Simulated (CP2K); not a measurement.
# BLYP-D3(BJ)/DZVP-MOLOPT-SR-GTH (core potential) run of CF+ (SMILES [C+]F)

What is the vertical singlet–triplet gap of CF+ at BLYP-D3(BJ)/DZVP-MOLOPT-SR-GTH (core potential)? 

The calculation is run with CP2K 2026.2.

5 further runs of the same task are left out: 2 that didn't finish, 3 set aside as unsound or not needed.

## (1) The system as given

CF+ has 2 atoms, charge +1, and is taken as a singlet. SMILES: `[C+]F`. The coordinates come from a PBE0-D4/def2-TZVP relaxation.

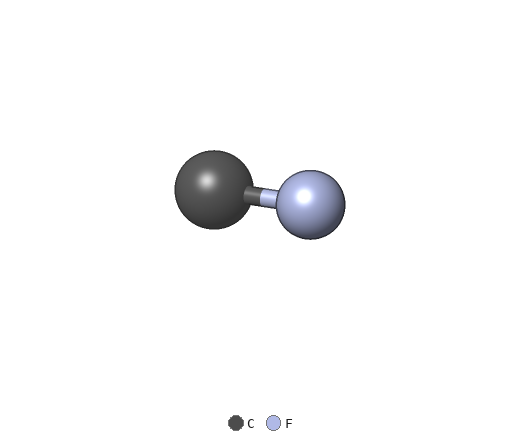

The structure, seen from a chosen angle (carbon dark grey, fluorine light blue).

## (2) The energy at BLYP-D3(BJ)/DZVP-MOLOPT-SR-GTH (core potential)

Input file molecule.xyz:

```xyz
2

C      0.492270    -0.160830     0.253170
F     -0.492270     0.160830    -0.253170
```

Input file job.inp:

```
&GLOBAL
 PROJECT_NAME job
 RUN_TYPE ENERGY
 PRINT_LEVEL MEDIUM
&END GLOBAL
&FORCE_EVAL
 METHOD QS
 &DFT
  BASIS_SET_FILE_NAME BASIS_MOLOPT
  POTENTIAL_FILE_NAME GTH_POTENTIALS
  CHARGE 1
  &QS
   METHOD GPW
   EPS_DEFAULT 1.0E-10
  &END QS
  &MGRID
   CUTOFF 400
   REL_CUTOFF 50
   NGRIDS 4
  &END MGRID
  &POISSON
   PERIODIC NONE
   POISSON_SOLVER MULTIPOLE
  &END POISSON
  &SCF
   SCF_GUESS ATOMIC
   EPS_SCF 1.0E-06
   MAX_SCF 150
   ADDED_MOS 5
   &DIAGONALIZATION
    ALGORITHM STANDARD
   &END DIAGONALIZATION
   &MIXING
    METHOD PULAY_MIXING
    ALPHA 0.2
    NBUFFER 8
   &END MIXING
  &END SCF
  &XC
   &XC_FUNCTIONAL BLYP
   &END XC_FUNCTIONAL
   &VDW_POTENTIAL
    POTENTIAL_TYPE PAIR_POTENTIAL
    &PAIR_POTENTIAL
     TYPE DFTD3(BJ)
     PARAMETER_FILE_NAME dftd3.dat
     REFERENCE_FUNCTIONAL BLYP
     R_CUTOFF 15
    &END PAIR_POTENTIAL
   &END VDW_POTENTIAL
  &END XC
  &PRINT
   &MOMENTS
    PERIODIC F
    REFERENCE COM
    MAX_MOMENT 1
   &END MOMENTS
   &MO ON
    ENERGIES T
    OCCUPATION_NUMBERS T
    NDIGITS 6
    &EACH
     QS_SCF 0
    &END EACH
    ADD_LAST NUMERIC
   &END MO
   &HIRSHFELD OFF
   &END HIRSHFELD
  &END PRINT
 &END DFT
 &SUBSYS
  &CELL
   ABC 8 7.3 7.5
   PERIODIC NONE
  &END CELL
  &TOPOLOGY
   COORD_FILE_NAME molecule.xyz
   COORD_FILE_FORMAT XYZ
   &CENTER_COORDINATES
   &END CENTER_COORDINATES
  &END TOPOLOGY
  &KIND C
   BASIS_SET DZVP-MOLOPT-SR-GTH-q4
   POTENTIAL GTH-BLYP-q4
  &END KIND
  &KIND F
   BASIS_SET DZVP-MOLOPT-SR-GTH-q7
   POTENTIAL GTH-BLYP-q7
  &END KIND
 &END SUBSYS
&END FORCE_EVAL
```

Started as:

```console
$ OMP_NUM_THREADS=1 cp2k.psmp -i job.inp > job.out 2>&1
```

The program printed:

```text
CP2K| version string:                                       CP2K version 2026.2
 CP2K| Input file name                                                   job.inp

 GLOBAL| Basis set file name                                        BASIS_MOLOPT
 GLOBAL| Potential file name                                      GTH_POTENTIALS
 GLOBAL| Coordinate file name                                       molecule.xyz
 GLOBAL| Method name                                                        CP2K
 GLOBAL| Project name                                                        job
 GLOBAL| Run type                                                         ENERGY
 GLOBAL| FFT library                                                       FFTW3
 GLOBAL| Diagonalization library                                       ScaLAPACK
 GLOBAL| Global print level                                               MEDIUM
 GLOBAL| Total number of message passing processes                             1
 GLOBAL| Number of threads for this process                                    1
 GLOBAL| CPU model name                     Intel(R) Xeon(R) Processor @ 2.70GHz

 CELL| Volume [angstrom^3]:                                           438.000000
 CELL| Vector a [angstrom]:       8.000     0.000     0.000   |a| =     8.000000
 CELL| Vector b [angstrom]:       0.000     7.300     0.000   |b| =     7.300000
 CELL| Vector c [angstrom]:       0.000     0.000     7.500   |c| =     7.500000
 CELL| Angle (b,c), alpha [degree]:                                    90.000000
 CELL| Angle (a,c), beta  [degree]:                                    90.000000
 CELL| Angle (a,b), gamma [degree]:                                    90.000000
 CELL| Numerically orthorhombic:                                             YES
 CELL| Periodicity                                                          NONE

 GENERATE|  Preliminary Number of Bonds generated:                             0
 GENERATE|  Achieved consistency in connectivity generation.

 PW_GRID| Information for grid number                                          1
 PW_GRID| Cutoff [a.u.]                                                     49.7
 PW_GRID| spherical cutoff:                                                   NO
 PW_GRID|   Bounds   1              0      49                Points:          50
 PW_GRID|   Bounds   2              0      49                Points:          50
 PW_GRID|   Bounds   3              0      49                Points:          50
 PW_GRID| Volume element (a.u.^3)  0.2365E-01     Volume (a.u.^3)      2955.7705
 PW_GRID| Grid span                                                    HALFSPACE

 DFT| Spin restricted Kohn-Sham (RKS) calculation                            RKS
 DFT| Multiplicity                                                             1
 DFT| Number of spin states                                                    1
 DFT| Charge                                                                   1
 DFT| Self-interaction correction (SIC)                                       NO
 DFT| Cutoffs: density                                              1.000000E-10
 DFT|          gradient                                             1.000000E-10
 DFT|          tau                                                  1.000000E-10
 DFT|          cutoff_smoothing_range                               0.000000E+00
 DFT| XC density smoothing                                                  NONE
 DFT| XC derivatives                                                          PW

 FUNCTIONAL| BECKE88:
 FUNCTIONAL| LYP:

 vdW POTENTIAL|                                                   Pair Potential
 vdW POTENTIAL|          DFT-D3 (Version 3.1)
 vdW POTENTIAL|          Potential Form: S. Grimme et al, JCP 132: 154104 (2010)
 vdW POTENTIAL|          BJ Damping: S. Grimme et al, JCC 32: 1456 (2011)
 vdW POTENTIAL|          Cutoff Radius [Bohr]:                             28.35
 vdW POTENTIAL|          s6 Scaling Factor:                               1.0000
 vdW POTENTIAL|          a1 Damping Factor:                               0.4298
 vdW POTENTIAL|          s8 Scaling Factor:                               2.6996
 vdW POTENTIAL|          a2 Damping Factor:                               4.2359
 vdW POTENTIAL|          Cutoff for CN calculation:                   0.1000E-05

 QS| Method:                                                                 GPW
 QS| Density plane wave grid type                        NON-SPHERICAL FULLSPACE
 QS| Number of grid levels:                                                    4
 QS| Density cutoff [a.u.]:                                                200.0
 QS| Multi grid cutoff [a.u.]: 1) grid level                               200.0
 QS|                           2) grid level                                66.7
 QS|                           3) grid level                                22.2
 QS|                           4) grid level                                 7.4
 QS| Grid level progression factor:                                          3.0
 QS| Relative density cutoff [a.u.]:                                        25.0
 QS| Interaction thresholds: eps_pgf_orb:                                1.0E-05
 QS|                         eps_filter_matrix:                          0.0E+00
 QS|                         eps_core_charge:                            1.0E-12
 QS|                         eps_rho_gspace:                             1.0E-10
 QS|                         eps_rho_rspace:                             1.0E-10
 QS|                         eps_gvg_rspace:                             1.0E-05
[... 119 lines left out ...]
  Step     Update method      Time    Convergence         Total energy    Change
[... 1 line left out ...]
  Decoupling Energy:                                               0.1102158175
[... 1 line left out ...]
  Decoupling Energy:                                               0.1097553129
[... 1 line left out ...]
  Decoupling Energy:                                               0.1085184161
[... 1 line left out ...]
  Decoupling Energy:                                               0.1085576131
[... 1 line left out ...]
  Decoupling Energy:                                               0.1085386702
[... 1 line left out ...]
  Decoupling Energy:                                               0.1085214639
[... 1 line left out ...]
  Decoupling Energy:                                               0.1085166924
[... 1 line left out ...]
  Decoupling Energy:                                               0.1085154740
[... 1 line left out ...]
  Decoupling Energy:                                               0.1085153206
[... 1 line left out ...]
  Decoupling Energy:                                               0.1085153197
[... 1 line left out ...]
  Decoupling Energy:                                               0.1085153469
[... 1 line left out ...]
  Decoupling Energy:                                               0.1085153708
[... 1 line left out ...]
  Decoupling Energy:                                               0.1085153754
[... 1 line left out ...]
  Decoupling Energy:                                               0.1085153765
[... 1 line left out ...]
  Decoupling Energy:                                               0.1085153730
[... 1 line left out ...]
  Decoupling Energy:                                               0.1085153734
[... 1 line left out ...]
  Decoupling Energy:                                               0.1085153728
[... 1 line left out ...]
  Decoupling Energy:                                               0.1085153726
[... 2 lines left out ...]
  *** SCF run converged in    18 steps ***

  Electronic density on regular grids:         -9.9999999163        0.0000000837
  Core density on regular grids:               10.9999999996       -0.0000000004
  Total charge density on r-space grids:        1.0000000833
  Total charge density g-space grids:           1.0000000833

  Overlap energy of the core charge distribution:               0.00000066074371
  Self energy of the core charge distribution:                -77.99107392169240
  Core Hamiltonian energy:                                     21.44485329913025
  Hartree energy:                                              33.03359205027760
  Exchange-correlation energy:                                 -5.87401568449415
  Dispersion energy:                                           -0.00065874221864

  Total energy:                                               -29.38730233825363

 MO| EIGENVALUES AND OCCUPATION NUMBERS
 MO|
 MO|  Index      Eigenvalue [a.u.]        Eigenvalue [eV]             Occupation
 MO|      1              -1.719555             -46.791466               2.000000
 MO|      2              -1.051787             -28.620568               2.000000
 MO|      3              -0.928462             -25.264733               2.000000
[... 6 lines of this table left out ...]
 MO|     10               0.152991               4.163106               0.000000
 MO| Sum:                                                              10.000000
 MO| E(Fermi):           -0.723280 a.u.        -19.681443 eV
 MO| Band gap:            0.223992 a.u.          6.095141 eV

 !-----------------------------------------------------------------------------!
                     Mulliken Population Analysis

 #  Atom  Element  Kind  Atomic population                           Net charge
       1     C        1          3.180604                              0.819396
       2     F        2          6.819396                              0.180604
 # Total charge                             10.000000                  1.000000

 !-----------------------------------------------------------------------------!

 ELECTRIC/MAGNETIC MOMENTS
  Reference Point [Bohr]              7.34927740      6.96598786      6.97866367
  Charges
    Electronic=    -10.00000000    Core=    11.00000000    Total=     1.00000000
  Dipoles are based on the traditional operator.
  Dipole moment [Debye]
    X=  0.7973816E+00 Y= -0.2599648E+00 Z=  0.4070494E+00  Total=      0.9322490

 ENERGY| Total FORCE_EVAL ( QS ) energy [hartree]            -29.387302338253626

 MEMORY| Estimated peak process memory [MiB]                                 760

 -------------------------------------------------------------------------------
 ----                             MULTIGRID INFO                            ----
 -------------------------------------------------------------------------------
 count for grid        1:           6004          cutoff [a.u.]          200.00
 count for grid        2:           2861          cutoff [a.u.]           66.67
 count for grid        3:           1269          cutoff [a.u.]           22.22
 count for grid        4:            141          cutoff [a.u.]            7.41
 total gridlevel count  :          10275

 -------------------------------------------------------------------------------
 -                                                                             -
 -                                T I M I N G                                  -
 -                                                                             -
 -------------------------------------------------------------------------------
 SUBROUTINE                       CALLS  ASD         SELF TIME        TOTAL TIME
                                MAXIMUM       AVERAGE  MAXIMUM  AVERAGE  MAXIMUM
 CP2K                                 1  1.0    0.029    0.029   19.995   19.995
 qs_energies                          1  2.0    0.000    0.000   19.601   19.601
 scf_env_do_scf                       1  3.0    0.000    0.000   19.200   19.200
 scf_env_do_scf_inner_loop           18  4.0    0.003    0.003   19.199   19.199
 qs_ks_update_qs_env                 18  5.0    0.000    0.000   14.050   14.050
 rebuild_ks_matrix                   18  6.0    0.000    0.000   14.048   14.048
 qs_ks_build_kohn_sham_matrix        18  7.0    0.005    0.005   14.048   14.048
 fft_wrap_pw1pw2                    329 10.1    0.010    0.010   11.480   11.480
 fft_wrap_pw1pw2_200                218 11.4    0.247    0.247   11.208   11.208
 qs_vxc_create                       18  8.0    0.001    0.001   10.005   10.005
 xc_vxc_pw_create                    18  9.0    0.198    0.198   10.004   10.004
 xc_pw_derive                       108 11.0    0.003    0.003    6.996    6.996
 fft3d_s                            330 12.0    5.520    5.520    5.543    5.543
 xc_pw_divergence                    18 10.0    0.002    0.002    4.842    4.842
 xc_rho_set_and_dset_create          18 10.0    0.477    0.477    4.811    4.811
 -------------------------------------------------------------------------------

 -------------------------------------------------------------------------------
```

It took 21 s on 1 thread of Intel Xeon at 2.70GHz, shared host; peak memory 0.74 GiB.

(Continued in part 2 of 2.)
